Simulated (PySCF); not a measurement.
# C2H3ClSi, triplet, SMILES `C=C[Si]Cl`: electronic structure

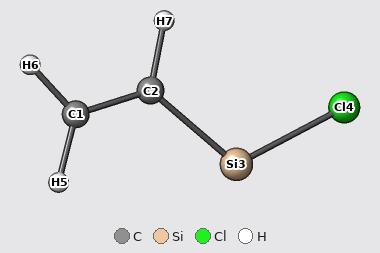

The molecule, with its atoms numbered as below. No frequency check shows the geometry to be a minimum.

Cartesian coordinates (Å):

```
C1       2.7375   -0.0951    0.0000
C2       1.4420   -0.4649    0.0000
Si3     -0.0340    0.6341    0.0000
Cl4     -1.9036   -0.2410    0.0000
H5       3.0417    0.9355    0.0000
H6       3.5191   -0.8344    0.0000
H7       1.1984   -1.5216    0.0000
```

## 1. Bonding charge

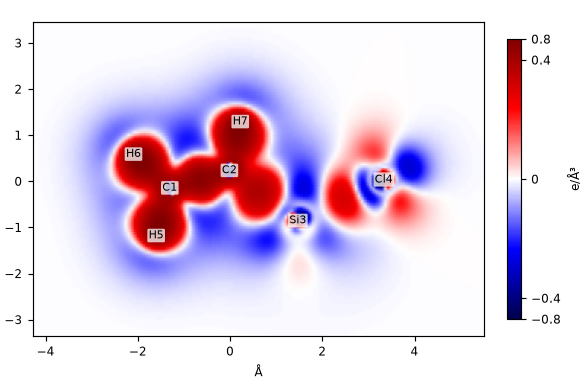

Deformation density (molecule less spherical, spin-averaged free atoms) in the molecular plane; colour scale in e/Å³, logarithmic beyond ±0.1; red: gain, blue: loss.

Level of theory: PBE0/6-311G** (PySCF), at a geometry from GFN2-xTB. The stability of the open-shell solution wasn't checked. This spin state may not be the molecule's ground state. GFN2-xTB doesn't know the spin state, so this open-shell geometry is rough.

> Describe the bonding that the map shows.

C1–H5: +0.73 e/Å³ at the bond critical point (bond length 1.07 Å, Mayer order 1.0). C1–H6: +0.73 e/Å³ at the bond critical point (bond length 1.08 Å, Mayer order 1.0). C2–H7: +0.70 e/Å³ at the bond critical point (bond length 1.08 Å, Mayer order 0.9). C1–C2: +0.63 e/Å³ at the bond critical point (bond length 1.35 Å, Mayer order 1.8). C2–Si3: +0.18 e/Å³ at the bond critical point (bond length 1.84 Å, Mayer order 1.1). Si3–Cl4: +0.06 e/Å³ at the bond critical point (bond length 2.06 Å, Mayer order 0.9); up to 0.6 Å beside the axis the gain reaches +0.16 e/Å³. In all, 1.5 electrons gather in the regions of gain relative to the promolecule. A small or negative value marks a very polar bond, one between electron-rich atoms, whose free-atom densities already overlap strongly, a long bond to a heavier atom, or a closed-shell contact such as a hydrogen bond.

> Where do the Hirshfeld charges lie?

The highest Hirshfeld charge is on Si3 (+0.21 e), the lowest on C2 (−0.14 e).

| atom | charge (e) |
| --- | --- |
| C1 | −0.09 |
| C2 | −0.14 |
| Si3 | +0.21 |
| Cl4 | −0.13 |
| H5 | +0.05 |
| H6 | +0.06 |
| H7 | +0.06 |

## 2. Local ionisation energy

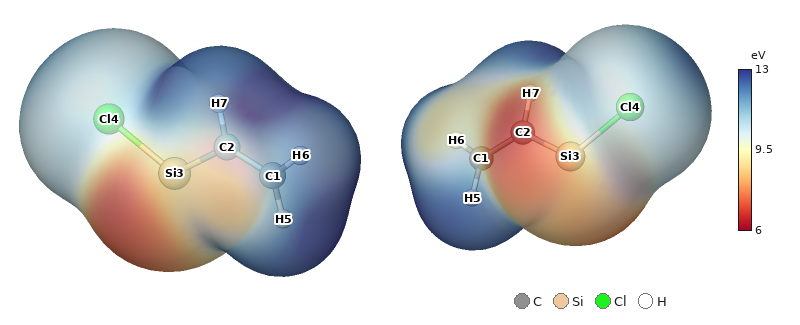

Average local ionisation energy on the surface of electron density 0.001 a.u. (back view left, front view right).

> Locate the minima of the map.

The lowest value is 6.7 eV, off the molecular plane, over Si3 (2.4 Å), and at like points elsewhere. Further minima include 9.2 eV, off the molecular plane, over C1 (2.0 Å), and at like points elsewhere; 10.3 eV, off the molecular plane, over Cl4 (2.1 Å), and at like points elsewhere. For comparison, the highest occupied orbital lies at −5.2 eV.

## 3. Spin density

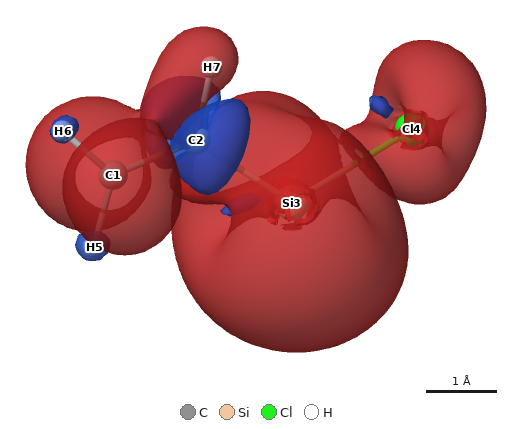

Spin density ρα − ρβ at ±0.01 e/Å³ (red: excess α, blue: excess β).

> Where is the unpaired spin?

Hirshfeld spin populations: Si3 +1.41, C1 +0.24, Cl4 +0.20 and C2 +0.08. ⟨S²⟩ = 2.02, against 2.00 for a pure state. The picture also shows regions of β spin from spin polarisation; the Hirshfeld sums, whose atoms overlap, net them against the α spin of neighbours.

## 4. In an electric field

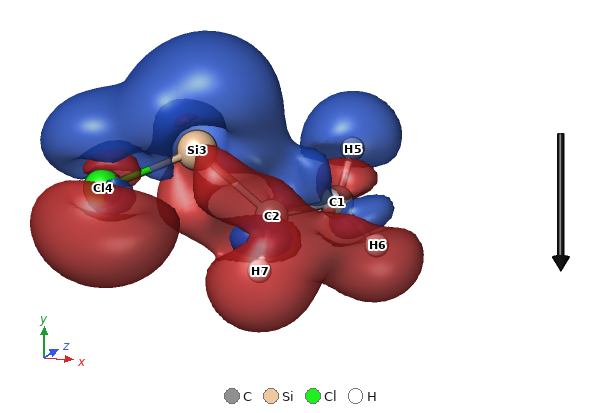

Change of the electron density in a uniform field of 0.26 V/Å along −y (arrow), surfaces at ±0.001 e/Å³ (blue: gain, red: loss).

Level of theory: PBE0/def2-SVPD (PySCF), at a geometry from GFN2-xTB. The stability of the open-shell solution wasn't checked. This spin state may not be the molecule's ground state. GFN2-xTB doesn't know the spin state, so this open-shell geometry is rough.

The field was applied in both directions; the picture shows the one opposite to the script's first.

> What dipole is induced, and what polarisability does it imply?

The induced dipole is 0.78 D (along the field); α along this axis, from the fields in both directions, is 61 bohr³ (9.0 Å³).

The PySCF runs shown took 24 s and 80 s on 1 thread of Arm Neoverse V1 (shared host).
